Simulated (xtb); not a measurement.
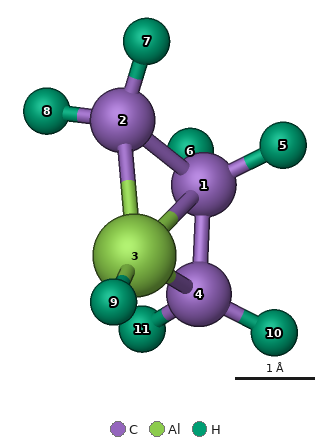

*The input geometry (ball-and-stick view, seen at a tilt; atoms are numbered from 1 in the order of the input). Sticks mark near contacts.*

## Run report: C$_{3}$H$_{7}$Al, calculation of the molecule and its ions

- system: C$_{3}$H$_{7}$Al
- method: GFN2-xTB, GBSA solvent thf (xtb 6.7.1)

The input (start.xyz)
```
11

C      0.259653     0.534965    -0.530299
C     -0.760540     0.714160     0.705790
Al    -0.021030    -1.105330     1.088610
C      0.572650    -0.805160    -0.798070
H      1.140540     1.208630    -0.218490
H     -0.190000     1.184170    -1.374000
H     -0.660790     1.624730     1.298680
H     -1.795660     0.696840     0.342030
H      0.114340    -2.129970     2.243950
H      1.569360    -0.919920    -1.227390
H     -0.128250    -1.209000    -1.539950
```

File detailed.inp
```
$chrg 0
$spin 0
$scc
   guess=sad
$end
```

Run on 1 thread of Intel Xeon @ 2.50GHz (Skylake/Cascade Lake), 160 GiB of memory available, shared host.

Launched with:
```bash
xtb start.xyz --gfn 2 --molden --gbsa thf --acc 0.1 -I detailed.inp --vea | tee run.log
```

Log
```
* xtb version 6.7.1
   ID    Z sym.   atoms
    1    6 C      1, 2, 4
    2   13 Al     3
    3    1 H      5-11

           -------------------------------------------------
          |                Calculation Setup                |
           -------------------------------------------------

          program call               : xtb start.xyz --gfn 2 --molden --gbsa thf --acc 0.1 -I detailed.inp --vea
          coordinate file            : start.xyz
          omp threads                :                     1

           -------------------------------------------------
          |                 G F N 2 - x T B                 |
           -------------------------------------------------

      * Hamiltonian:
        H0-scaling (s, p, d)           1.850000    2.230000    2.230000
        zeta-weighting                 0.500000
      * Dispersion:
        s8                             2.700000
        a1                             0.520000
        a2                             5.000000
        s9                             5.000000
      * Repulsion:
        kExp                           1.500000    1.000000
        rExp                           1.000000
      * Coulomb:
        alpha                          2.000000
        third order                    shell-resolved
        anisotropic                    true
        a3                             3.000000
        a5                             4.000000
        cn-shift                       1.200000
        cn-exp                         4.000000
        max-rad                        5.000000

      * Solvation model:               GBSA
        Solvent                        thf
        Parameter file                 internal GFN2-xTB/GBSA
        Dielectric constant                7.6000E+00
        Reference state                gsolv [1 M gas/solution]
        Free energy shift                  3.3994E-03 Eh       2.1331E+00 kcal/mol
        Temperature                        2.9815E+02 K
        Density                            8.8300E-01 kg/L
        Solvent mass                       7.2106E+01 g/mol
        Interaction kernel             Still
        Born radius scaling (c1)           1.5128E+00
        Born radii integrator          GBOBC
        Born offset                        6.0704E-04 a0       1.1471E-03 AA
        H-bond correction              true
        Ion screening                  false
        Surface tension                    1.0000E-05 Eh       1.5569E+01 dyn/cm
        Grid points                               230 per atom

          ...................................................
          :                      SETUP                      :
          :.................................................:
          :  # basis functions                  29          :
          :  # atomic orbitals                  28          :
          :  # shells                           16          :
          :  # electrons                        22          :
          :  max. iterations                   250          :
          :  Hamiltonian                  GFN2-xTB          :
          :  restarted?                      false          :
          :  GBSA solvation                   true          :
          :  PC potential                    false          :
          :  electronic temp.          300.0000000     K    :
          :  accuracy                    0.1000000          :
          :  -> integral cutoff          0.3500000E+02      :
          :  -> integral neglect         0.1000000E-08      :
          :  -> SCF convergence          0.1000000E-06 Eh   :
          :  -> wf. convergence          0.1000000E-04 e    :
          :  Broyden damping             0.4000000          :
          :  net charge                          0          :
          :  unpaired electrons                  0          :
          ...................................................

 iter      E             dE          RMSdq      gap      omega  full diag
   1    -10.9480330 -0.109480E+02  0.114E+01    5.07       0.0  T
   2    -11.0552607 -0.107228E+00  0.111E+01    3.35       1.0  T
   3    -11.1309985 -0.757378E-01  0.633E+00    3.85       1.0  T
   4    -11.1256386  0.535989E-02  0.118E+00    3.50       1.0  T
   5    -11.1341481 -0.850949E-02  0.643E-01    3.90       1.0  T
   6    -11.1354468 -0.129873E-02  0.223E-01    3.84       1.0  T
   7    -11.1354457  0.118739E-05  0.124E-01    3.80       1.0  T
   8    -11.1354994 -0.537631E-04  0.281E-02    3.82       1.1  T
   9    -11.1354990  0.390467E-06  0.183E-02    3.82       1.6  T
  10    -11.1355002 -0.118639E-05  0.632E-03    3.82       4.8  T
  11    -11.1355003 -0.896487E-07  0.294E-03    3.82      10.3  T
  12    -11.1355003 -0.240142E-07  0.123E-03    3.82      24.5  T
  13    -11.1355003 -0.877703E-08  0.433E-04    3.82      69.6  T
  14    -11.1355003 -0.520286E-09  0.508E-05    3.82     593.4  T
  15    -11.1355003 -0.900613E-12  0.323E-05    3.82     934.0  T

   *** convergence criteria satisfied after 15 iterations ***

         #    Occupation            Energy/Eh            Energy/eV
      -------------------------------------------------------------
         1        2.0000           -0.6093957             -16.5825
       ...           ...                  ...                  ...
         5        2.0000           -0.4964043             -13.5078
         6        2.0000           -0.4643162             -12.6347
         7        2.0000           -0.4547883             -12.3754
         8        2.0000           -0.4395699             -11.9613
         9        2.0000           -0.4072266             -11.0812
        10        2.0000           -0.3755976             -10.2205
        11        2.0000           -0.3676378             -10.0039 (HOMO)
        12                         -0.2272284              -6.1832 (LUMO)
        13                         -0.2032865              -5.5317
        14                         -0.1862677              -5.0686
        15                         -0.0887921              -2.4162
        16                         -0.0886216              -2.4115
       ...                                ...                  ...
        28                          1.1436243              31.1196
      -------------------------------------------------------------
                  HL-Gap            0.1404095 Eh            3.8207 eV
             Fermi-level           -0.2974331 Eh           -8.0936 eV

 SCC (total)                   0 d,  0 h,  0 min,  0.013 sec
 SCC setup                      ...        0 min,  0.000 sec (  3.273%)
 Dispersion                     ...        0 min,  0.000 sec (  0.588%)
 classical contributions        ...        0 min,  0.000 sec (  0.210%)
 integral evaluation            ...        0 min,  0.002 sec ( 13.092%)
 iterations                     ...        0 min,  0.007 sec ( 53.430%)
 molecular gradient             ...        0 min,  0.004 sec ( 28.122%)
 printout                       ...        0 min,  0.000 sec (  1.136%)

         :::::::::::::::::::::::::::::::::::::::::::::::::::::
         ::                     SUMMARY                     ::
         :::::::::::::::::::::::::::::::::::::::::::::::::::::
         :: total energy             -10.985219487850 Eh    ::
         :: total w/o Gsasa/hb       -10.978129718806 Eh    ::
         :: gradient norm              0.173693495806 Eh/a0 ::
         :: HOMO-LUMO gap              3.820736205669 eV    ::
         ::.................................................::
         :: SCC energy               -11.135496008620 Eh    ::
         :: -> isotropic ES            0.025577562469 Eh    ::
         :: -> anisotropic ES          0.004563108544 Eh    ::
         :: -> anisotropic XC          0.000851553863 Eh    ::
         :: -> dispersion             -0.005334187186 Eh    ::
         :: -> Gsolv                  -0.007950006862 Eh    ::
         ::    -> Gelec               -0.000860237818 Eh    ::
         ::    -> Gsasa               -0.008643771599 Eh    ::
         ::    -> Ghb                 -0.001845362503 Eh    ::
         ::    -> Gshift               0.003399365057 Eh    ::
         :: repulsion energy           0.150276520770 Eh    ::
         :: add. restraining           0.000000000000 Eh    ::
         :: total charge               0.000000000000 e     ::
         :::::::::::::::::::::::::::::::::::::::::::::::::::::

           -------------------------------------------------
          |        vertical delta SCC EA calculation        |
           -------------------------------------------------

 iter      E             dE          RMSdq      gap      omega  full diag
   1    -11.2740212 -0.112740E+02  0.121E+01    0.65       0.0  T
   2    -11.3225874 -0.485662E-01  0.104E+01    0.78       1.0  T
   3    -11.2245403  0.980471E-01  0.679E+00    1.70       1.0  T
   4    -11.2833815 -0.588412E-01  0.448E+00    1.26       1.0  T
   5    -11.3268114 -0.434299E-01  0.191E+00    1.05       1.0  T
   6    -11.3296767 -0.286529E-02  0.649E-01    0.98       1.0  T
   7    -11.3297343 -0.576498E-04  0.331E-01    0.91       1.0  T
   8    -11.3297776 -0.433030E-04  0.133E-01    0.82       1.0  T
   9    -11.3297906 -0.129819E-04  0.385E-02    0.84       1.0  T
  10    -11.3297923 -0.164976E-05  0.203E-02    0.86       1.5  T
  11    -11.3297926 -0.303704E-06  0.112E-02    0.86       2.7  T
  12    -11.3297927 -0.933539E-07  0.145E-03    0.86      20.8  T
  13    -11.3297927 -0.337959E-08  0.879E-04    0.86      34.3  T
  14    -11.3297927 -0.549059E-09  0.349E-04    0.86      86.4  T
  15    -11.3297927  0.204670E-09  0.378E-04    0.86      79.9  T
  16    -11.3297927 -0.277995E-09  0.464E-05    0.86     650.0  T
  17    -11.3297927 -0.145128E-11  0.348E-05    0.86     867.0  T
     SCC iter.                  ...        0 min,  0.007 sec
     gradient                   ...        0 min,  0.004 sec
------------------------------------------------------------------------
empirical EA shift (eV):    4.8455
delta SCC EA (eV):    0.4415
------------------------------------------------------------------------
           -------------------------------------------------
          |                Property Printout                |
           -------------------------------------------------

    * Orbital Energies and Occupations

         #    Occupation            Energy/Eh            Energy/eV
      -------------------------------------------------------------
         1        2.0000           -0.5455559             -14.8453
         2        2.0000           -0.5096536             -13.8684
         3        2.0000           -0.4852451             -13.2042
         4        2.0000           -0.4459375             -12.1346
         5        2.0000           -0.4385296             -11.9330
         6        2.0000           -0.4072771             -11.0826
         7        2.0000           -0.4024926             -10.9524
         8        2.0000           -0.3812613             -10.3746
         9        2.0000           -0.3617920              -9.8449
        10        2.0000           -0.3082638              -8.3883
        11        2.0000           -0.2941688              -8.0047
        12        1.0000           -0.1629377              -4.4338 (HOMO)
        13                         -0.1312957              -3.5727 (LUMO)
        14                         -0.0912561              -2.4832
        15                         -0.0174124              -0.4738
        16                         -0.0041011              -0.1116
        17                          0.0421481               1.1469
        18                          0.0895338               2.4363
        19                          0.1244655               3.3869
        20                          0.1800738               4.9001
        21                          0.2469849               6.7208
        22                          0.2691520               7.3240
        23                          0.2812876               7.6542
       ...                                ...                  ...
        28                          1.2157738              33.0829
      -------------------------------------------------------------
                  HL-Gap            0.0316419 Eh            0.8610 eV
             Fermi-level           -0.1878350 Eh           -5.1112 eV

     #   Z          covCN         q      C6AA      α(0)
     1   6 C        4.427     0.035    19.900     6.335
     2   6 C        3.647    -0.179    24.381     7.095
     3  13 Al       3.216     0.230    96.516    20.019
     4   6 C        3.666    -0.170    24.099     7.040
     5   1 H        0.911    -0.074     4.749     3.409
     6   1 H        0.910    -0.095     5.401     3.635
     7   1 H        0.924    -0.065     4.478     3.309
     8   1 H        0.924    -0.061     4.381     3.273
     9   1 H        0.881    -0.509   130.524    17.885
    10   1 H        0.924    -0.060     4.342     3.259
    11   1 H        0.924    -0.051     4.116     3.173

 Mol. C6AA /au·bohr⁶  :       2297.532020
 Mol. C8AA /au·bohr⁸  :      64490.619396
 Mol. α(0) /au        :         78.431868

Wiberg/Mayer (AO) data.
largest (>0.10) Wiberg bond orders for each atom

 ---------------------------------------------------------------------------
     #   Z sym  total        # sym  WBO       # sym  WBO       # sym  WBO
 ---------------------------------------------------------------------------
     1   6 C    3.975 --     4 C    1.063     5 H    0.970     2 C    0.957
                             6 H    0.952
     2   6 C    3.795 --     1 C    0.957     7 H    0.955     8 H    0.948
                             3 Al   0.865
     3  13 Al   2.551 --     2 C    0.865     4 C    0.793     9 H    0.702
     4   6 C    3.810 --     1 C    1.063    10 H    0.948    11 H    0.940
                             3 Al   0.793
     5   1 H    0.994 --     1 C    0.970
     6   1 H    0.991 --     1 C    0.952
     7   1 H    0.996 --     2 C    0.955
     8   1 H    0.996 --     2 C    0.948
     9   1 H    0.739 --     3 Al   0.702
    10   1 H    0.996 --     4 C    0.948
    11   1 H    0.997 --     4 C    0.940
 ---------------------------------------------------------------------------

Topologies differ in total number of bonds
Writing topology from bond orders to xtbtopo.mol

MOs/occ written to file <molden.input>

molecular dipole:
                 x           y           z       tot (Debye)
 q only:       -0.031       1.179      -1.339
   full:       -0.040       1.697      -1.793       6.275
molecular quadrupole (traceless):
                xx          xy          yy          xz          yz          zz
 q only:        8.042       2.429      -3.483       1.207       9.687      -4.559
  q+dip:        8.443       1.988      -3.746       1.325      10.529      -4.697
   full:        7.246       1.529      -3.336       0.423       9.579      -3.909

           -------------------------------------------------
          | TOTAL ENERGY              -11.179511812381 Eh   |
          | GRADIENT NORM               0.167638150661 Eh/α |
          | HOMO-LUMO GAP               0.861021102282 eV   |
           -------------------------------------------------

------------------------------------------------------------------------
------------------------------------------------------------------------
 total:
 *  cpu-time:     0 d,  0 h,  0 min,  0.045 sec
 * ratio c/w:     0.998 speedup
 SCF:
 *  cpu-time:     0 d,  0 h,  0 min,  0.027 sec
 * ratio c/w:     1.000 speedup
```

Standard error
```
normal termination of xtb
```

Key numbers

- outcome: converged
- electrons treated: 22
- total energy: −10.985219 hartree
- dispersion energy: −0.005334 hartree
- solvation energy: −0.007950 hartree
- basis functions: 29
- peak memory: 0.069 GiB

Remarks

Settings chosen away from the usual ones: method = gfn2-xtb; task = vea; x = {"guess": "sad", "accuracy": 0.1}; geo = {"prev": 1, "stretch": [3, 0, 0.9]}; partner = stretched; sm = GBSA; solvent = thf.
